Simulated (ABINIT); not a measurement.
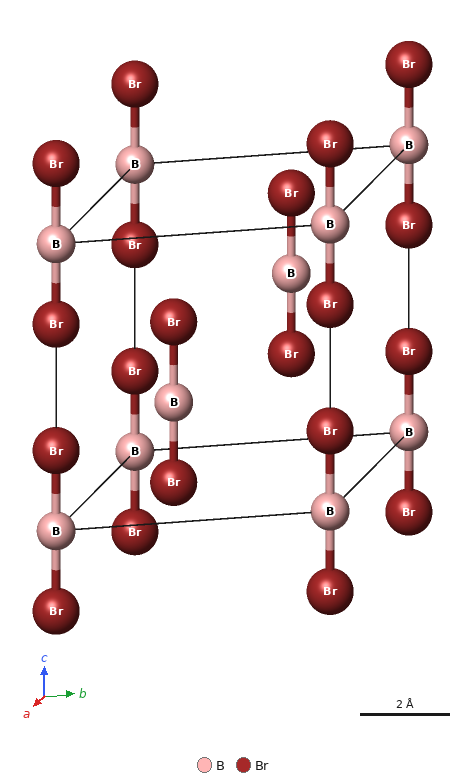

The structure (ball-and-stick view of the cell 3 times as large as that of the calculation, set on its symmetry axes, seen slightly off an axis). An atom can appear more than once, as a periodic image. Near neighbours in the periodic cell (some may lie outside the picture): B has 2 Br at 1.90 Å; Br has 1 B at 1.90 Å.

## Run report: BBr2, phonons q calculation (part 1 of 3)

- system: BBr2 (3 atoms in the cell)
- method: Kohn-Sham DFT of a periodic cell, PBEsol, PseudoDojo NC SR PBEsol v0.4.1 standard, no spin polarisation (ABINIT 10.8.3)

The structure was built on a prototype by a generator; it need not be a known phase. Some settings of this run were made unusual or wrong on purpose.

Input file
```
# Datasets
ndtset 3

# Pseudopotentials
pp_dirpath "./"
pseudos "B.upf, Br.upf"

# Structure
acell 3*1.0
rprim
     6.0196206004     3.4754295765     4.2700989828
    -6.0196206004     3.4754295765     4.2700989828
     0.0000000000    -6.9508591531     4.2700989828
ntypat 2
znucl 5 35
natom 3
typat 1 2 2
xred
            0.0            0.0            0.0
   0.7202413000   0.7202413000   0.7202413000
   0.2797587000   0.2797587000   0.2797587000

# Plane-wave basis
ecut 4.0

# k points
ngkpt 4 4 4
nshiftk 1
shiftk 0.0 0.0 0.0

# Exchange and correlation
ixc -116133

# Bands and occupations
nband 17
occopt 3
tsmear 0.05 eV

# SCF cycle
nstep 50

# Output
prteig 0
prtebands 0
prtwf 0
prtden 0
prtpot 0

# Dataset 1: ground state
kptopt1 1
tolvrs1 1.0e-15
prtwf1 1
tolwfr1 1.0e-14
nbdbuf1 4
nline1 6

# Dataset 2: atomic displacements at q = 0.5 -0.5 0.5
rfphon2 1
rfatpol2 1 3
rfdir2 1 1 1
getwfk2 1
kptopt2 3
nqpt2 1
qpt2 1/2 -1/2 1/2
tolvrs2 1.0e-9

# Dataset 3: atomic displacements at q = 0.5 -0.5 0.0
rfphon3 1
rfatpol3 1 3
rfdir3 1 1 1
getwfk3 1
kptopt3 3
nqpt3 1
qpt3 1/2 -1/2 0.0
tolvrs3 1.0e-9
```

Command:
```bash
abinit run.abi > log 2>&1
```

The program's output
```
.Version 10.8.3 of ABINIT
 DATASET    1 : space group R-3 m (#166); Bravais hR (rhombohedral)
================================================================================
 Values of the parameters that define the memory need for DATASET  1.
     intxc =       0    ionmov =       0      iscf =       7    lmnmax =       6
     lnmax =       6     mgfft =      16  mpssoang =       3    mqgrid =    3001
     natom =       3  nloc_mem =       1    nspden =       1   nspinor =       1
    nsppol =       1      nsym =      12    n1xccc =    2501    ntypat =       2
    occopt =       3   xclevel =       2
       mpw =         220          nfft =        4096          nkpt =          13
================================================================================
================================================================================

 DATASET    2 : space group R-3 m (#166); Bravais hR (rhombohedral)
================================================================================
 Values of the parameters that define the memory need for DATASET  2 (RF).
     intxc =       0      iscf =       7    lmnmax =       6     lnmax =       6
     mgfft =      16  mpssoang =       3    mqgrid =    3001     natom =       3
  nloc_mem =       1    nspden =       1   nspinor =       1    nsppol =       1
      nsym =      12    n1xccc =    2501    ntypat =       2    occopt =       3
   xclevel =       2
      nfft =        4096          nkpt =          64
================================================================================
================================================================================

 DATASET    3 : space group R-3 m (#166); Bravais hR (rhombohedral)
================================================================================
 Values of the parameters that define the memory need for DATASET  3 (RF).
     intxc =       0      iscf =       7    lmnmax =       6     lnmax =       6
     mgfft =      16  mpssoang =       3    mqgrid =    3001     natom =       3
  nloc_mem =       1    nspden =       1   nspinor =       1    nsppol =       1
      nsym =      12    n1xccc =    2501    ntypat =       2    occopt =       3
   xclevel =       2
      nfft =        4096          nkpt =          64
================================================================================
================================================================================

--------------------------------------------------------------------------------
------------- Echo of variables that govern the present computation ------------
--------------------------------------------------------------------------------
 -outvars: echo values of preprocessed input variables --------
            acell      1.0000000000E+00  1.0000000000E+00  1.0000000000E+00 Bohr
              amu      1.08110000E+01  7.99040000E+01
             ecut      4.00000000E+00 Hartree
           getwfk1          0
           getwfk2          1
           getwfk3          1
                       outvar_i_n : Printing only first  50 k-points.
              ixc     -116133
           jdtset        1    2    3
                       outvar_i_n : Printing only first  50 k-points.
           kptopt1          1
           kptopt2          3
           kptopt3          3
         kptrlatt        4    0    0      0    4    0      0    0    4
          kptrlen      3.26308292E+01
            natom           3
            nband1         17
            nband2         17
            nband3         17
           nbdbuf1          4
           nbdbuf2          2
           nbdbuf3          2
           ndtset           3
            ngfft          16      16      16
             nkpt1         13
             nkpt2         64
             nkpt3         64
            nline1          6
            nline2          4
            nline3          4
             nqpt1          0
             nqpt2          1
             nqpt3          1
            nstep          50
             nsym          12
           ntypat           2
                       prtocc : prtvol=0, do not print more k-points.
                       prtocc : prtvol=0, do not print more k-points.
           occopt           3
        optdriver1          0
        optdriver2          1
        optdriver3          1
           prtden           0
        prtebands           0
           prteig           0
            prtwf1          1
            prtwf2          0
            prtwf3          0
              qpt1     0.00000000E+00  0.00000000E+00  0.00000000E+00
              qpt2     5.00000000E-01 -5.00000000E-01  5.00000000E-01
              qpt3     5.00000000E-01 -5.00000000E-01  0.00000000E+00
           rfphon1          0
           rfphon2          1
           rfphon3          1
            rprim      6.0196206004E+00  3.4754295765E+00  4.2700989828E+00
                      -6.0196206004E+00  3.4754295765E+00  4.2700989828E+00
                       0.0000000000E+00 -6.9508591531E+00  4.2700989828E+00
          spgroup         166
           tolvrs1     1.00000000E-15
           tolvrs2     1.00000000E-09
           tolvrs3     1.00000000E-09
           tolwfr1     1.00000000E-14
           tolwfr2     0.00000000E+00
           tolwfr3     0.00000000E+00
           tsmear      1.83746611E-03 Hartree
            typat      1  2  2
                       outvars : Printing only first  50 k-points.
           xangst      0.0000000000E+00  0.0000000000E+00  0.0000000000E+00
                      -1.6839377730E-16 -3.8113098551E-11  4.8824561406E+00
                       1.6724105775E-16 -1.4803871787E-11  1.8964610648E+00
            xcart      0.0000000000E+00  0.0000000000E+00  0.0000000000E+00
                      -3.1821812040E-16 -7.2023318071E-11  9.2265049275E+00
                       3.1603979616E-16 -2.7975263280E-11  3.5837920209E+00
             xred      0.0000000000E+00  0.0000000000E+00  0.0000000000E+00
                       7.2024130000E-01  7.2024130000E-01  7.2024130000E-01
                       2.7975870000E-01  2.7975870000E-01  2.7975870000E-01
            znucl        5.00000   35.00000

================================================================================

 chkinp: Checking input parameters for consistency, jdtset=   1.

 chkinp: Checking input parameters for consistency, jdtset=   2.

 chkinp: Checking input parameters for consistency, jdtset=   3.

================================================================================
== DATASET  1 ==================================================================

--- !DatasetInfo
iteration_state: {dtset: 1, }
dimensions: {natom: 3, nkpt: 13, mband: 17, nsppol: 1, nspinor: 1, nspden: 1, mpw: 220, }
cutoff_energies: {ecut:   4.0, pawecutdg:  -1.0, }
electrons: {nelect:   1.70000000E+01, charge:   0.00000000E+00, occopt:   3.00000000E+00, tsmear:   1.83746611E-03, }
meta: {optdriver: 0, ionmov: 0, optcell: 0, iscf: 7, paral_kgb: 0, }
...

 Real(R)+Recip(G) space primitive vectors, cartesian coordinates (Bohr,Bohr^-1):
 R(1)=  6.0196206  3.4754296  4.2700990  G(1)=  0.0830617  0.0479557  0.0780622
 R(2)= -6.0196206  3.4754296  4.2700990  G(2)= -0.0830617  0.0479557  0.0780622
 R(3)=  0.0000000 -6.9508592  4.2700990  G(3)=  0.0000000 -0.0959114  0.0780622
 Unit cell volume ucvol=  5.3600249E+02 bohr^3
 Angles (23,13,12)=  9.51066746E+01  9.51066746E+01  9.51066746E+01 degrees

 getcut: wavevector=  0.0000  0.0000  0.0000  ngfft=  16  16  16
         ecut(hartree)=      4.000   => boxcut(ratio)=   2.18165

--- Pseudopotential description ------------------------------------------------
- pspini: atom type   1  psp file is ./B.upf
   5.00000   3.00000  180301                  znucl, zion, pspdat
12 -116133 1 -1 1534                          pspcod,pspxc,lmax,lloc,mmax
     nproj     2     2     0

- pspini: atom type   2  psp file is ./Br.upf
  35.00000   7.00000  180301                  znucl, zion, pspdat
12 -116133 2 -1 1098                          pspcod,pspxc,lmax,lloc,mmax
     nproj     2     2     2

   4.26703379E+02                                ecore*ucvol(ha*bohr**3)
--------------------------------------------------------------------------------

================================================================================

--- !BeginCycle
iteration_state: {dtset: 1, }
solver: {iscf: 7, nstep: 50, nline: 6, wfoptalg: 0, }
tolerances: {tolwfr: 1.00E-14, tolvrs: 1.00E-15, }
...

     iter   Etot(hartree)      deltaE(h)  residm     vres2
 ETOT  1  -33.537808965688    -3.354E+01 2.017E-03 4.860E+00
 ETOT  2  -33.547952299268    -1.014E-02 3.484E-07 2.857E-01
 ETOT  3  -33.548590892829    -6.386E-04 3.751E-05 3.243E-02
 ETOT  4  -33.548695082154    -1.042E-04 3.731E-06 1.086E-03
 ETOT  5  -33.548697466597    -2.384E-06 6.419E-08 1.308E-05
 ETOT  6  -33.548697482020    -1.542E-08 6.997E-10 3.137E-07
 ETOT  7  -33.548697482470    -4.497E-10 1.430E-11 1.010E-08
 ETOT  8  -33.548697482485    -1.554E-11 4.078E-13 3.331E-10
 ETOT  9  -33.548697482486    -4.476E-13 2.518E-14 1.040E-11
 ETOT 10  -33.548697482486    -1.421E-14 9.952E-15 4.716E-13
 ETOT 11  -33.548697482486     7.105E-15 9.907E-15 1.471E-14
 ETOT 12  -33.548697482486     0.000E+00 9.916E-15 1.361E-16

 At SCF step   12  max residual=  9.92E-15 < tolwfr=  1.00E-14 AND vres2   =  1.36E-16 < tolvrs=  1.00E-15 =>converged.

 Cartesian components of stress tensor (hartree/bohr^3)
  sigma(1 1)=  1.26715805E-03  sigma(3 2)=  2.14858951E-14
  sigma(2 2)=  1.26715805E-03  sigma(3 1)=  0.00000000E+00
  sigma(3 3)=  1.27070949E-03  sigma(2 1)=  0.00000000E+00

--- !ResultsGS
iteration_state: {dtset: 1, }
comment   : Summary of ground state results
lattice_vectors:
- [  6.0196206,   3.4754296,   4.2700990, ]
- [ -6.0196206,   3.4754296,   4.2700990, ]
- [  0.0000000,  -6.9508592,   4.2700990, ]
lattice_lengths: [   8.15771,    8.15771,    8.15771, ]
lattice_angles: [ 95.107,  95.107,  95.107, ] # degrees, (23, 13, 12)
lattice_volume:   5.3600249E+02
convergence: {deltae:  0.000E+00, res2:  1.361E-16, residm:  9.916E-15, diffor: null, }
etotal    :  -3.35486975E+01
entropy   :   0.00000000E+00
fermie    :   1.55478561E-01
cartesian_stress_tensor: # hartree/bohr^3
- [  1.26715805E-03,   0.00000000E+00,   0.00000000E+00, ]
- [  0.00000000E+00,   1.26715805E-03,   2.14858951E-14, ]
- [  0.00000000E+00,   2.14858951E-14,   1.27070949E-03, ]
pressure_GPa:  -3.7316E+01
xred      :
- [  0.0000E+00,   0.0000E+00,   0.0000E+00,  B]
- [  7.2024E-01,   7.2024E-01,   7.2024E-01, Br]
- [  2.7976E-01,   2.7976E-01,   2.7976E-01, Br]
cartesian_forces: # hartree/bohr
- [ -0.00000000E+00,  -0.00000000E+00,  -0.00000000E+00, ]
- [  4.27414735E-19,   3.92374118E-19,   3.45264190E-02, ]
- [ -4.27414735E-19,  -3.92374118E-19,  -3.45264190E-02, ]
force_length_stats: {min:   0.00000000E+00, max:   3.45264190E-02, mean:   2.30176127E-02, }
...

 Integrated electronic density in atomic spheres:
 ------------------------------------------------
 Atom  Sphere_radius  Integrated_density
    1        2.00000          2.07279460
    2        2.00000          3.93858853
    3        2.00000          3.93858853
================================================================================

 ----iterations are completed or convergence reached----
```

Run time: the ABINIT run behind this took 44 s on one thread of Arm Neoverse V1. The host was shared with other jobs.
